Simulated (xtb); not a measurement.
**Molecular dynamics, with input and output: FeO4**

The run: molecular dynamics of FeO4, SMILES [O]=[Fe](=[O])(=[O])=[O]. Method and program: GFN2-xTB (xtb 6.7.1).

The geometry was optimised with GFN2-xTB.

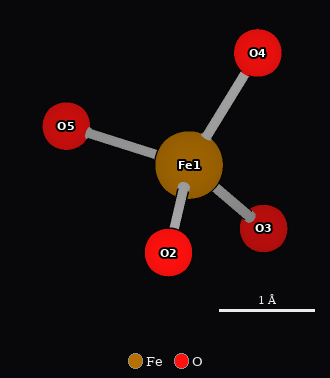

Figure 1. The structure as given in the input (ball-and-stick view, seen at a tilt; atoms are numbered from 1 in the order of the input). Sticks mark near contacts.

**Input (struc.xyz)**
```
5
FeO4
Fe    -0.000008    -0.000010    -0.000016
O      0.009681    -0.016479     1.462949
O      1.376155     0.009616    -0.496715
O     -0.696356     1.197975    -0.469652
O     -0.689462    -1.191101    -0.496576
```

**File .CHRG**
```
0
```

**File .UHF**
```
0
```

**File xtb.inp**
```
$md
   temp=500
   time=0.2
   step=0.25
   dump=20
   hmass=1
   shake=0
   nvt=false
$end
```

Command:
```bash
xtb struc.xyz -I xtb.inp --md > out.txt 2> xtb.err
```

**Log**
```
* xtb version 6.7.1
   ID    Z sym.   atoms
    1   26 Fe     1
    2    8 O      2-5

           -------------------------------------------------
          |                Calculation Setup                |
           -------------------------------------------------

          program call               : xtb struc.xyz -I xtb.inp --md
          coordinate file            : struc.xyz
          omp threads                :                     1

           -------------------------------------------------
          |                 G F N 2 - x T B                 |
           -------------------------------------------------

      * Hamiltonian:
        H0-scaling (s, p, d)           1.850000    2.230000    2.230000
        zeta-weighting                 0.500000
      * Dispersion:
        s8                             2.700000
        a1                             0.520000
        a2                             5.000000
        s9                             5.000000
      * Repulsion:
        kExp                           1.500000    1.000000
        rExp                           1.000000
      * Coulomb:
        alpha                          2.000000
        third order                    shell-resolved
        anisotropic                    true
        a3                             3.000000
        a5                             4.000000
        cn-shift                       1.200000
        cn-exp                         4.000000
        max-rad                        5.000000

          ...................................................
          :                      SETUP                      :
          :.................................................:
          :  # basis functions                  26          :
          :  # atomic orbitals                  25          :
          :  # shells                           11          :
          :  # electrons                        32          :
          :  max. iterations                   250          :
          :  Hamiltonian                  GFN2-xTB          :
          :  restarted?                      false          :
          :  GBSA solvation                  false          :
          :  PC potential                    false          :
          :  electronic temp.          300.0000000     K    :
          :  accuracy                    1.0000000          :
          :  -> integral cutoff          0.2500000E+02      :
          :  -> integral neglect         0.1000000E-07      :
          :  -> SCF convergence          0.1000000E-05 Eh   :
          :  -> wf. convergence          0.1000000E-03 e    :
          :  Broyden damping             0.4000000          :
          :  net charge                          0          :
          :  unpaired electrons                  0          :
          ...................................................

 iter      E             dE          RMSdq      gap      omega  full diag
   1    -19.3220223 -0.193220E+02  0.148E+01    6.09       0.0  T
   2    -19.5118493 -0.189827E+00  0.406E+00    4.43       1.0  T
   3    -19.5133847 -0.153541E-02  0.263E+00    4.32       1.0  T
   4    -19.5136196 -0.234870E-03  0.205E-01    4.34       1.0  T
   5    -19.5136272 -0.763786E-05  0.258E-01    4.30       1.0  T
   6    -19.5136836 -0.563513E-04  0.141E-02    4.32       3.2  T
   7    -19.5136837 -0.136759E-06  0.509E-03    4.32       8.8  T
   8    -19.5136837  0.166706E-07  0.617E-03    4.32       7.2  T
   9    -19.5136837 -0.341797E-07  0.438E-04    4.32     102.0  T
  10    -19.5136837 -0.177000E-09  0.107E-04    4.32     417.5  T

   *** convergence criteria satisfied after 10 iterations ***

         #    Occupation            Energy/Eh            Energy/eV
      -------------------------------------------------------------
         1        2.0000           -0.7520081             -20.4632
       ...           ...                  ...                  ...
        10        2.0000           -0.5750242             -15.6472
        11        2.0000           -0.5446018             -14.8194
        12        2.0000           -0.5446015             -14.8194
        13        2.0000           -0.5446011             -14.8194
        14        2.0000           -0.5099835             -13.8774
        15        2.0000           -0.5099824             -13.8773
        16        2.0000           -0.5099812             -13.8773 (HOMO)
        17                         -0.3512045              -9.5568 (LUMO)
        18                         -0.3512010              -9.5567
        19                         -0.2630817              -7.1588
        20                         -0.2630757              -7.1587
        21                         -0.2630699              -7.1585
       ...                                ...                  ...
        25                          1.0026124              27.2825
      -------------------------------------------------------------
                  HL-Gap            0.1587767 Eh            4.3205 eV
             Fermi-level           -0.4305929 Eh          -11.7170 eV

 SCC (total)                   0 d,  0 h,  0 min,  0.004 sec
 SCC setup                      ...        0 min,  0.000 sec (  1.925%)
 Dispersion                     ...        0 min,  0.000 sec (  0.551%)
 classical contributions        ...        0 min,  0.000 sec (  0.243%)
 integral evaluation            ...        0 min,  0.001 sec ( 18.188%)
 iterations                     ...        0 min,  0.002 sec ( 46.405%)
 molecular gradient             ...        0 min,  0.001 sec ( 29.893%)
 printout                       ...        0 min,  0.000 sec (  2.596%)

         :::::::::::::::::::::::::::::::::::::::::::::::::::::
         ::                     SUMMARY                     ::
         :::::::::::::::::::::::::::::::::::::::::::::::::::::
         :: total energy             -19.378468424226 Eh    ::
         :: gradient norm              0.000020978796 Eh/a0 ::
         :: HOMO-LUMO gap              4.320532616459 eV    ::
         ::.................................................::
         :: SCC energy               -19.513683587319 Eh    ::
         :: -> isotropic ES            0.193110864671 Eh    ::
         :: -> anisotropic ES          0.002545167430 Eh    ::
         :: -> anisotropic XC         -0.000527281816 Eh    ::
         :: -> dispersion             -0.002059627685 Eh    ::
         :: repulsion energy           0.135215163092 Eh    ::
         :: add. restraining           0.000000000000 Eh    ::
         :: total charge              -0.000000000000 e     ::
         :::::::::::::::::::::::::::::::::::::::::::::::::::::

           -------------------------------------------------
          |                Property Printout                |
           -------------------------------------------------

    * Orbital Energies and Occupations

         #    Occupation            Energy/Eh            Energy/eV
      -------------------------------------------------------------
         1        2.0000           -0.7520081             -20.4632
       ...           ...                  ...                  ...
         4        2.0000           -0.7227278             -19.6664
         5        2.0000           -0.5987381             -16.2925
         6        2.0000           -0.5987374             -16.2925
         7        2.0000           -0.5936424             -16.1538
         8        2.0000           -0.5936413             -16.1538
         9        2.0000           -0.5936407             -16.1538
        10        2.0000           -0.5750242             -15.6472
        11        2.0000           -0.5446018             -14.8194
        12        2.0000           -0.5446015             -14.8194
        13        2.0000           -0.5446011             -14.8194
        14        2.0000           -0.5099835             -13.8774
        15        2.0000           -0.5099824             -13.8773
        16        2.0000           -0.5099812             -13.8773 (HOMO)
        17                         -0.3512045              -9.5568 (LUMO)
        18                         -0.3512010              -9.5567
        19                         -0.2630817              -7.1588
        20                         -0.2630757              -7.1587
        21                         -0.2630699              -7.1585
        22                          0.0308097               0.8384
        23                          1.0025568              27.2810
        24                          1.0025787              27.2816
        25                          1.0026124              27.2825
      -------------------------------------------------------------
                  HL-Gap            0.1587767 Eh            4.3205 eV
             Fermi-level           -0.4305929 Eh          -11.7170 eV

     #   Z          covCN         q      C6AA      α(0)
     1  26 Fe       3.050     2.261     4.291     6.682
     2   8 O        0.763    -0.565    25.329     6.745
     3   8 O        0.763    -0.565    25.329     6.745
     4   8 O        0.763    -0.565    25.329     6.745
     5   8 O        0.763    -0.565    25.329     6.745

 Mol. C6AA /au·bohr⁶  :        454.903245
 Mol. C8AA /au·bohr⁸  :      10550.205620
 Mol. α(0) /au        :         33.662622

Wiberg/Mayer (AO) data.
largest (>0.10) Wiberg bond orders for each atom

 ---------------------------------------------------------------------------
     #   Z sym  total        # sym  WBO       # sym  WBO       # sym  WBO
 ---------------------------------------------------------------------------
     1  26 Fe   6.882 --     2 O    1.721     3 O    1.721     4 O    1.721
                             5 O    1.721
     2   8 O    2.273 --     1 Fe   1.721     3 O    0.184     4 O    0.184
                             5 O    0.184
     3   8 O    2.273 --     1 Fe   1.721     2 O    0.184     4 O    0.184
                             5 O    0.184
     4   8 O    2.273 --     1 Fe   1.721     2 O    0.184     3 O    0.184
                             5 O    0.184
     5   8 O    2.273 --     1 Fe   1.721     2 O    0.184     3 O    0.184
                             4 O    0.184
 ---------------------------------------------------------------------------

Topologies differ in total number of bonds
Writing topology from bond orders to xtbtopo.mol

molecular dipole:
                 x           y           z       tot (Debye)
 q only:       -0.000      -0.000      -0.000
   full:       -0.000      -0.000      -0.000       0.000
molecular quadrupole (traceless):
                xx          xy          yy          xz          yz          zz
 q only:        0.000      -0.000      -0.000      -0.000       0.000       0.000
  q+dip:        0.000      -0.000      -0.000      -0.000       0.000       0.000
   full:        0.000      -0.000      -0.000      -0.000       0.000       0.000

           -------------------------------------------------
          | TOTAL ENERGY              -19.378468424226 Eh   |
          | GRADIENT NORM               0.000020978796 Eh/α |
          | HOMO-LUMO GAP               4.320532616459 eV   |
           -------------------------------------------------
           -------------------------------------------------
          |               Molecular Dynamics                |
           -------------------------------------------------
 trajectories on xtb.trj or xtb.trj.<n>

 MD time /ps        :    0.20
 dt /fs             :    0.25
 SCC accuracy       :    2.00
 temperature /K     :  500.00
 max steps          :   800
 block length (av.) :  5000
 dumpstep(trj) /fs  :   20.00    80
 dumpstep(coords)/fs: 1000.00  4000
 H atoms mass (amu) :     1
 # deg. of freedom  :    15
 SHAKE off
         time (ps)    <Epot>      Ekin   <T>   T     Etot       error
      0    0.00      0.00000   0.0238    0.    0.   -19.35472    0.0000
    200    0.05    -19.27361   0.0012  375.   52.   -19.36092   -0.0001
    400    0.10    -19.32123   0.0141  357.  594.   -19.36117    0.0001
    600    0.15    -19.33758   0.0050  368.  209.   -19.36103   -0.0000
 average properties
 Epot               :  -19.345496902683188
 Epot (accurate SCC):  -19.369613281631953
 Ekin               :   8.6148393820989991E-003
 Etot               :  -19.336882063301086
 T                  :   362.71382448832446
 normal exit of md()

------------------------------------------------------------------------
------------------------------------------------------------------------
 total:
 *  cpu-time:     0 d,  0 h,  0 min,  3.426 sec
 * ratio c/w:     0.999 speedup
 SCF:
 *  cpu-time:     0 d,  0 h,  0 min,  0.004 sec
 * ratio c/w:     0.983 speedup
 MD:
 *  cpu-time:     0 d,  0 h,  0 min,  3.412 sec
 * ratio c/w:     0.999 speedup
```

**Standard error**
```
normal termination of xtb
```

**Trajectory as extended XYZ (Å, eV, eV/Å), 10 frames, from step=0 to step=9**
```
5
Properties=species:S:1:pos:R:3 step=0 time_fs=0.0 energy=-527.31499
Fe    0.0000    0.0000    0.0000
O     0.0097   -0.0165    1.4629
O     1.3762    0.0096   -0.4967
O    -0.6964    1.1980   -0.4697
O    -0.6895   -1.1911   -0.4966
5
Properties=species:S:1:pos:R:3 step=1 time_fs=20.0 energy=-526.88646
Fe    0.0226   -0.0264    0.0415
O    -0.0204    0.0425    1.4715
O     1.3178    0.0617   -0.5512
O    -0.6513    1.2022   -0.4888
O    -0.7247   -1.2141   -0.5835
5
Properties=species:S:1:pos:R:3 step=2 time_fs=40.0 energy=-527.20326
Fe   -0.0100    0.0103   -0.0187
O     0.0031   -0.0288    1.4710
O     1.4158   -0.0172   -0.4915
O    -0.7107    1.1979   -0.4491
O    -0.6732   -1.1877   -0.4721
5
Properties=species:S:1:pos:R:3 step=3 time_fs=60.0 energy=-527.08550
Fe   -0.0134    0.0253   -0.0344
O     0.0331   -0.0700    1.4512
O     1.4208   -0.0447   -0.4412
O    -0.7408    1.2074   -0.4567
O    -0.6660   -1.1807   -0.4402
5
Properties=species:S:1:pos:R:3 step=4 time_fs=80.0 energy=-526.99311
Fe    0.0200   -0.0159    0.0313
O     0.0016    0.0185    1.4668
O     1.3354    0.0461   -0.5235
O    -0.6763    1.2084   -0.4941
O    -0.7302   -1.2171   -0.5655
5
Properties=species:S:1:pos:R:3 step=5 time_fs=100.0 energy=-527.22779
Fe    0.0053   -0.0190    0.0188
O    -0.0190    0.0257    1.4746
O     1.3532    0.0428   -0.5480
O    -0.6561    1.1854   -0.4617
O    -0.6963   -1.1874   -0.5374
5
Properties=species:S:1:pos:R:3 step=6 time_fs=120.0 energy=-526.91294
Fe   -0.0198    0.0251   -0.0398
O     0.0170   -0.0702    1.4738
O     1.4415   -0.0541   -0.4638
O    -0.7350    1.2135   -0.4424
O    -0.6539   -1.1768   -0.4356
5
Properties=species:S:1:pos:R:3 step=7 time_fs=140.0 energy=-527.22813
Fe    0.0080    0.0126   -0.0048
O     0.0302   -0.0356    1.4419
O     1.3750   -0.0093   -0.4648
O    -0.7248    1.2112   -0.4718
O    -0.7079   -1.2100   -0.4955
5
Properties=species:S:1:pos:R:3 step=8 time_fs=160.0 energy=-527.02080
Fe    0.0159   -0.0283    0.0382
O    -0.0039    0.0344    1.4742
O     1.3269    0.0637   -0.5464
O    -0.6489    1.1891   -0.4889
O    -0.7295   -1.1883   -0.5793
5
Properties=species:S:1:pos:R:3 step=9 time_fs=180.0 energy=-527.07686
Fe   -0.0150   -0.0021   -0.0133
O    -0.0123   -0.0161    1.4979
O     1.4182   -0.0027   -0.5337
O    -0.6839    1.2014   -0.4414
O    -0.6692   -1.1752   -0.4833
```

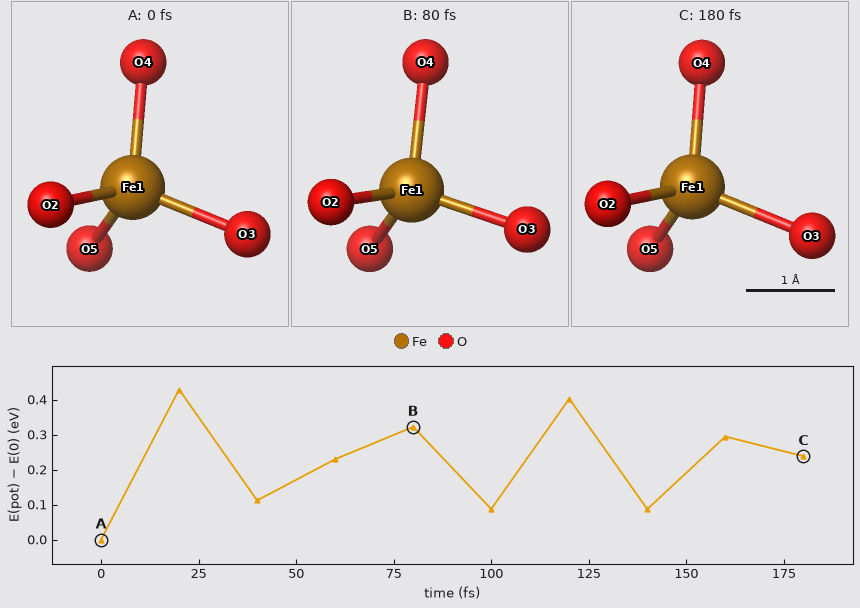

Figure 2. Frames of the molecular dynamics (ball-and-stick, seen at a tilt) above the curves, on which the letters mark them. The trajectory kept here has 10 frames over 180 fs. The potential energy ends 0.238 eV above its first value. After an unweighted best fit of the last frame on the first, the root-mean-square displacement is 0.04 Å.

**Key numbers**

| quantity | value |
| --- | --- |
| outcome | finished |
| trajectory | 10 frames kept, 180 fs |
| electrons treated | 32 |
| potential energy (first step) | −19.378468 hartree |
| dispersion energy (first step) | −0.002060 hartree |
| basis functions (first step) | 26 |
| hardware | 1 thread of Intel Xeon @ 2.70GHz, 189 GiB of memory available, shared host |
| wall time | 3.5 s |
| peak memory | 0.072 GiB |

**Notes**

Settings chosen away from the usual ones: method = gfn2-xtb; task = md; geo = {"prev": "A"}; x = {"md_temperature": 500, "md_time": 0.2, "time_step": 0.25, "md_dump": 20, "hydrogen_mass": 1, "shake": 0, "nvt": "false"}. So short a trajectory is not equilibrated.
